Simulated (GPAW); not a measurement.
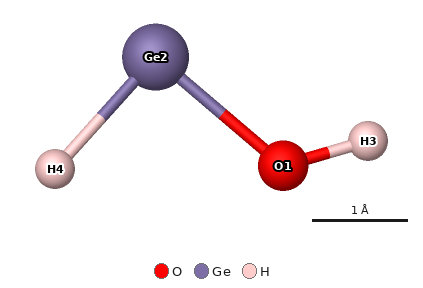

Fig. 1: The input geometry (ball-and-stick view, seen at a tilt; atoms are numbered from 1 in the order of the input). Sticks mark near contacts. Bond lengths as drawn: Ge–H 1.65 Å, Ge–O 1.76 Å and H–O 0.96 Å.

**Excited-state calculation, with input and output: GeH2O**

GeH2O, computed with TDDFT (SVWN5)/real-space grid, scalar-relativistic datasets (GPAW 26.7.0).

The geometry comes from this level: GFN2-xTB. Figures and captions count atoms from 1; the log counts them from 0 in places.

### Input file (lr.py)
```python
from ase.io import read
from ase.units import Hartree
from gpaw import GPAW, setup_paths
from gpaw.atom.configurations import parameters
from gpaw.atom.generator import Generator
from gpaw.lrtddft import LrTDDFT

# Geometry
atoms = read('GeH2O.xyz')
atoms.set_cell([12.0, 12.0, 12.0])
atoms.center()

# No datasets are shipped for this functional: make them
for symbol in ['Ge', 'H', 'O']:
    Generator(symbol, xcname='LDA_X+LDA_C_VWN', scalarrel=True, nofiles=True, txt=None).run(**parameters[symbol])
setup_paths.insert(0, '.')

# DFT calculator
dft = GPAW(mode='fd',
           h=0.25,
           xc='LDA_X+LDA_C_VWN',
           nbands=21,
           convergence={'bands': 16, 'eigenstates': 1e-06},
           maxiter=80,
           poissonsolver={'name': 'fd'},
           symmetry='off',
           legacy_gpaw=True,
           txt='-')
atoms.calc = dft
atoms.get_potential_energy()

# Casida equation
lr = LrTDDFT(dft, xc='LDA', restrict={'jend': 15}, txt='lr.txt')
lr.diagonalize()
energies = [x.get_energy() * Hartree for x in lr][:8]
strengths = [x.get_oscillator_strength()[0] for x in lr][:8]
for n, (e, f) in enumerate(zip(energies, strengths), 1):
    print(f'{n:3d} {e:8.3f} eV  f = {f:.4f}')
```

### File GeH2O.xyz
```
4

O     -0.073730    -0.623530     0.482270
Ge     0.528250     0.598570    -0.639290
H      0.474150    -1.346940     0.781460
H     -0.928680     1.371900    -0.624440
```

Launch command:
```bash
python lr.py > lr.log
```

### Output
```
___ ___ ___ _ _ _
 |   |   |_  | | | |
 | | | | | . | | | |
 |__ |  _|___|_____|  26.7.0
 |___|_|

units:  Angstrom and eV
cores:  1
OpenMP: False

Versions:
  Python: 3.12.14
  ASE:    3.29.0
  Numpy:  2.5.5
  Scipy:  1.18.1
  Libxc:  7.0.0

        _gpaw.cpython-312-aarch64-linux-gnu.so

Input parameters:
  convergence: {bands: 16,
                eigenstates: 1e-06}
  h: 0.25
  maxiter: 80
  mode: fd
  nbands: 21
  poissonsolver: {name: fd}
  symmetry: off
  xc: LDA_X+LDA_C_VWN

System changes: positions, numbers, cell, pbc, initial_charges, initial_magmoms

Initialize ...

species:
  O:
    name:    Oxygen
    Z:       8.0
    valence: 6
    core:    2
    charge:  0.0  # [|e|]
    file:    O.LDA_X+LDA_C_VWN
    compensation charges:
      type: gauss
      rc: 0.21  # [Å]
      lmax: 2
    cutoffs:
      filter: 1.17  # [Å]
      core: 0.83  # [Å]
    projectors
    | kind |    occ | energy [eV] | rcut [Å] |
    |------|--------|-------------|----------|
    |   2s |  2.000 |     -23.756 |    0.688 |
    |   2p |  4.000 |      -9.199 |    0.598 |
    |    s |        |       3.456 |    0.688 |
    |    p |        |      18.013 |    0.598 |
    |    d |        |       0.000 |    0.619 |

    Using partial waves for O as LCAO basis

  Ge:
    name:    Germanium
    Z:       32.0
    valence: 4
    core:    28
    charge:  0.0  # [|e|]
    file:    Ge.LDA_X+LDA_C_VWN
    compensation charges:
      type: gauss
      rc: 0.32  # [Å]
      lmax: 2
    cutoffs:
      filter: 1.77  # [Å]
      core: 3.42  # [Å]
    projectors
    | kind |    occ | energy [eV] | rcut [Å] |
    |------|--------|-------------|----------|
    |   4s |  2.000 |     -11.941 |    1.005 |
    |   4p |  2.000 |      -4.047 |    1.005 |
    |    s |        |      15.270 |    1.005 |
    |    p |        |      23.165 |    1.005 |
    |    d |        |       0.000 |    1.005 |

    Using partial waves for Ge as LCAO basis

  H:
    name:    Hydrogen
    Z:       1.0
    valence: 1
    core:    0
    charge:  0.0  # [|e|]
    file:    H.LDA_X+LDA_C_VWN
    compensation charges:
      type: gauss
      rc: 0.15  # [Å]
      lmax: 2
    cutoffs:
      filter: 0.85  # [Å]
      core: 0.53  # [Å]
    projectors
    | kind |    occ | energy [eV] | rcut [Å] |
    |------|--------|-------------|----------|
    |   1s |  1.000 |      -6.354 |    0.476 |
    |    s |        |      20.858 |    0.476 |
    |    p |        |       0.000 |    0.476 |

    Using partial waves for H as LCAO basis

Reference energy: -59070.403526  # eV

Spin-paired calculation

Convergence criteria:
 Maximum [total energy] change in last 3 cyles: 0.0005 eV / valence electron
 Maximum integral of absolute [dens]ity change: 0.0001 electrons / valence electron
 Maximum integral of absolute [eigenst]ate change: 1e-06 eV^2 / valence electron
 Maximum number of scf [iter]ations: 80
 (Square brackets indicate name in SCF output, whereas a 'c' in
 the SCF output indicates the quantity has converged.)

Symmetries present (total): 1

  ( 1  0  0)
  ( 0  1  0)
  ( 0  0  1)

1 k-point (Gamma)
1 k-point in the irreducible part of the Brillouin zone
       k-points in crystal coordinates                weights
   0:     0.00000000    0.00000000    0.00000000          1/1

Wave functions: Uniform real-space grid
  Kinetic energy operator: 6*3+1=19 point O(h^6) finite-difference Laplacian
  ScaLapack parameters: grid=1x1, blocksize=None
  Wavefunction extrapolation:
    Improved wavefunction reuse through dual PAW basis

Occupation numbers: # Zero width

Eigensolver
   Davidson(niter=2)

Densities:
  Coarse grid: 48*48*48 grid
  Fine grid: 96*96*96 grid
  Total Charge: 0.000000

Density mixing:
  Method: separate
  Backend: msr1
  Linear mixing parameter: 0.05
  old densities: 10
  Width of damping distribution: 1.1
  Damping of long wavelength oscillations: 1  # (no daming)

Hamiltonian:
  XC and Coulomb potentials evaluated on a 96*96*96 grid
  Using the LDA_X+LDA_C_VWN Exchange-Correlation functional
  Interpolation: tri-quintic (5. degree polynomial)
  Poisson solver: Jacobi solver with 6 multi-grid levels
    Coarsest grid: 3 x 3 x 3 points
    Stencil: 6*3+1=19 point O(h^6) finite-difference Laplacian
    Max iterations: 1000
    Tolerance: 2.000000e-10

Memory estimate:
  Process memory now: 107.84 MiB
  Calculator: 106.34 MiB
    Density: 38.97 MiB
      Arrays: 21.21 MiB
      Localized functions: 1.92 MiB
      Mixer: 15.84 MiB
    Hamiltonian: 29.90 MiB
      Arrays: 13.87 MiB
      XC: 0.00 MiB
      Poisson: 15.89 MiB
      vbar: 0.14 MiB
    Wavefunctions: 37.47 MiB
      Arrays psit_nG: 16.63 MiB
      Eigensolver: 20.63 MiB
      Projections: 0.01 MiB
      Projectors: 0.20 MiB

Total number of cores used: 1

Number of atoms: 4
Number of atomic orbitals: 10
Number of bands in calculation: 21
Number of valence electrons: 12
Bands to converge: 16

... initialized

Initializing position-dependent things.

Density initialized from atomic densities
Creating initial wave functions:
  10 bands from LCAO basis set
  11 bands from random numbers

        .----------------------------.
       /|                            |
      / |                            |
     /  |                            |
    /   |                            |
   /    |                            |
  /     |                            |
 *      |                            |
 |      |                            |
 |      |                            |
 |      |                            |
 |      |         HOH                |
 |      |            Ge              |
 |      |                            |
 |      |                            |
 |      .----------------------------.
 |     /                            /
 |    /                            /
 |   /                            /
 |  /                            /
 | /                            /
 |/                            /
 *----------------------------*

Atomic positions and initial magnetic moments

Positions:
   0 O      6.126485    5.363990    6.411185    ( 0.0000,  0.0000,  0.0000)
   1 Ge     6.728465    6.586090    5.289625    ( 0.0000,  0.0000,  0.0000)
   2 H      6.674365    4.640580    6.710375    ( 0.0000,  0.0000,  0.0000)
   3 H      5.271535    7.359420    5.304475    ( 0.0000,  0.0000,  0.0000)

Unit cell:
           periodic     x           y           z      points  spacing
  1. axis:    no    12.000000    0.000000    0.000000    48     0.2500
  2. axis:    no     0.000000   12.000000    0.000000    48     0.2500
  3. axis:    no     0.000000    0.000000   12.000000    48     0.2500

  Lengths:  12.000000  12.000000  12.000000
  Angles:   90.000000  90.000000  90.000000

Effective grid spacing dv^(1/3) = 0.2500

iter:   1 00:00:01   -21.251499   +2.53
iter:   2 00:00:02   -20.617882   +1.76  -0.65
iter:   3 00:00:04   -18.702153   +1.59  -0.69
iter:   4 00:00:05   -18.622955   +1.22  -1.12
iter:   5 00:00:06   -18.583483   +0.98  -1.29
iter:   6 00:00:07   -18.578805   +0.72  -1.96
iter:   7 00:00:07   -18.578788c  +0.53  -2.23
iter:   8 00:00:08   -18.578475c  +0.38  -2.56
iter:   9 00:00:09   -18.578533c  +0.18  -3.09
iter:  10 00:00:10   -18.578464c  +0.02  -3.41
iter:  11 00:00:11   -18.578547c  -0.15  -3.94
iter:  12 00:00:11   -18.578639c  -0.26  -4.16c
iter:  13 00:00:12   -18.578483c  -0.35  -4.47c
iter:  14 00:00:12   -18.578604c  -0.50  -4.70c
iter:  15 00:00:13   -18.578598c  -0.52  -4.83c
iter:  16 00:00:13   -18.578535c  -0.71  -5.02c
iter:  17 00:00:14   -18.578596c  -0.65  -4.90c
iter:  18 00:00:15   -18.578520c  -1.03  -5.11c
iter:  19 00:00:15   -18.578538c  -1.15  -5.20c
iter:  20 00:00:16   -18.578532c  -1.12  -5.06c
iter:  21 00:00:16   -18.578537c  -1.28  -5.28c
iter:  22 00:00:17   -18.578541c  -1.44  -5.49c
iter:  23 00:00:17   -18.578537c  -1.48  -5.81c
iter:  24 00:00:18   -18.578538c  -1.54  -6.41c
iter:  25 00:00:18   -18.578539c  -1.64  -6.72c
iter:  26 00:00:19   -18.578539c  -1.70  -6.99c
iter:  27 00:00:19   -18.578539c  -1.93  -7.34c
iter:  28 00:00:20   -18.578539c  -2.07  -7.95c
iter:  29 00:00:21   -18.578539c  -2.12  -7.87c
iter:  30 00:00:21   -18.578539c  -2.31  -7.75c
iter:  31 00:00:22   -18.578539c  -2.33  -7.81c
iter:  32 00:00:22   -18.578539c  -2.42  -8.38c
iter:  33 00:00:23   -18.578539c  -2.48  -8.30c
iter:  34 00:00:23   -18.578539c  -2.57  -8.22c
iter:  35 00:00:24   -18.578539c  -2.75  -8.15c
iter:  36 00:00:24   -18.578539c  -2.67  -8.07c
iter:  37 00:00:25   -18.578539c  -2.72  -7.99c
iter:  38 00:00:25   -18.578539c  -2.82  -7.91c
iter:  39 00:00:26   -18.578539c  -2.98  -7.83c
iter:  40 00:00:27   -18.578539c  -3.17  -7.75c
iter:  41 00:00:27   -18.578539c  -3.49  -7.67c
iter:  42 00:00:28   -18.578539c  -3.61  -7.59c
iter:  43 00:00:28   -18.578539c  -3.75  -7.46c
iter:  44 00:00:29   -18.578539c  -3.77  -7.68c
iter:  45 00:00:29   -18.578539c  -3.89  -7.71c
iter:  46 00:00:30   -18.578539c  -4.02  -7.82c
iter:  47 00:00:30   -18.578539c  -4.12  -7.89c
iter:  48 00:00:31   -18.578539c  -4.20  -8.11c
iter:  49 00:00:32   -18.578539c  -4.26  -8.42c
iter:  50 00:00:32   -18.578539c  -4.35  -8.75c
iter:  51 00:00:33   -18.578539c  -4.45  -9.35c
iter:  52 00:00:33   -18.578539c  -4.56  -10.30c
iter:  53 00:00:34   -18.578539c  -4.69  -10.68c
iter:  54 00:00:34   -18.578539c  -4.73  -10.99c
iter:  55 00:00:35   -18.578539c  -4.83  -11.15c
iter:  56 00:00:35   -18.578539c  -4.96  -11.58c
iter:  57 00:00:36   -18.578539c  -5.10  -11.50c
iter:  58 00:00:37   -18.578539c  -5.13  -11.65c
iter:  59 00:00:37   -18.578539c  -5.14  -11.88c
iter:  60 00:00:38   -18.578539c  -5.37  -11.74c
iter:  61 00:00:38   -18.578539c  -5.49  -11.76c
iter:  62 00:00:39   -18.578539c  -5.56  -12.02c
iter:  63 00:00:39   -18.578539c  -5.64  -12.83c
iter:  64 00:00:40   -18.578539c  -5.78  -12.80c
iter:  65 00:00:40   -18.578539c  -5.89  -12.72c
iter:  66 00:00:41   -18.578539c  -5.99  -12.83c
iter:  67 00:00:42   -18.578539c  -6.10c -12.77c

Converged after 67 iterations.

Dipole moment: (0.279492, -0.146057, -0.006605) |e|*Ang

Energy contributions relative to reference atoms: (reference = -59070.403526)

Kinetic:        +32.074315
Potential:      -34.546228
External:        +0.000000
XC:             -17.539667
Entropy (-ST):   +0.000000
Local:           +1.433042
SIC:             +0.000000
--------------------------
Free energy:    -18.578539
Extrapolated:   -18.578539

 Band  Eigenvalues  Occupancy
    0    -24.63502    2.00000
    1    -14.22700    2.00000
    2    -10.32469    2.00000
    3     -8.77963    2.00000
    4     -8.41652    2.00000
    5     -5.69014    2.00000
    6     -3.27638    0.00000
    7     -1.13251    0.00000
    8     -0.05004    0.00000
    9      0.44761    0.00000
   10      0.85704    0.00000
   11      1.07745    0.00000
   12      1.25014    0.00000
   13      1.39538    0.00000
   14      1.66736    0.00000
   15      2.03835    0.00000
   16      2.16372    0.00000
   17      2.41494    0.00000
   18      2.70987    0.00000
   19      2.80646    0.00000
   20      3.04820    0.00000

Fermi level: -4.48326

Gap: 2.414 eV
Transition (v -> c):
  (s=0, k=0, n=5, [0.00, 0.00, 0.00]) -> (s=0, k=0, n=6, [0.00, 0.00, 0.00])
No difference between direct/indirect transitions
  1    2.908 eV  f = 0.0115
  2    4.846 eV  f = 0.0300
  3    5.736 eV  f = 0.0041
  4    5.771 eV  f = 0.1589
  5    6.397 eV  f = 0.0585
  6    6.479 eV  f = 0.0278
  7    6.713 eV  f = 0.0210
  8    6.955 eV  f = 0.0332
```

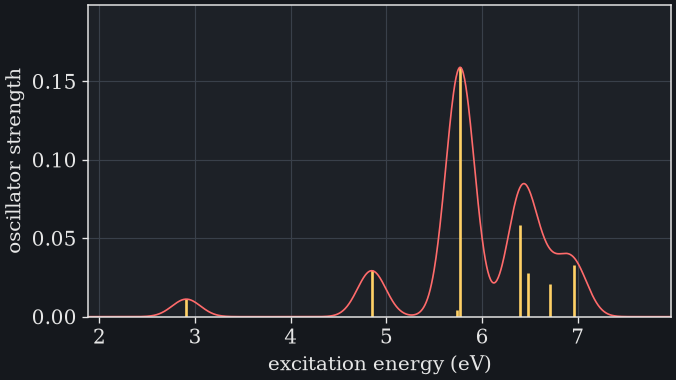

Fig. 2: Computed excitations as sticks (degenerate states added up, dark ones marked on the axis), with a Gaussian envelope of 0.35 eV full width at half maximum, scaled to the tallest. Of the 8 states the lowest lies at 2.91 eV (f = 0.011); the strongest line is at 5.77 eV, or 215 nm (f = 0.159).

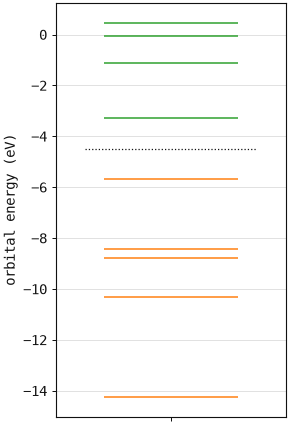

Fig. 3: Orbital energies near the frontier; the dotted line parts filled from empty levels, and levels within 0.02 eV of each other stand side by side. Highest filled −5.69 eV, lowest empty −3.28 eV, 2.41 eV apart.

### Results in brief

- outcome: converged
- energy relative to the program's reference atoms: −18.5785 eV
- HOMO: −5.69 eV
- LUMO: −3.28 eV
- dipole moment: 1.52 D
- lowest excitation: 2.91 eV
- hardware: 1 thread of Arm Neoverse V1, 24 GiB of memory available, shared host
- wall time: 94 s
- peak memory: 0.3 GiB

Settings chosen away from the usual ones: h set to 0.25 (from 0.2). Further notes kept with the run: datasets made with stock radii, not tested. On so coarse a grid the energy depends on the position of the molecule, which gives spurious forces.
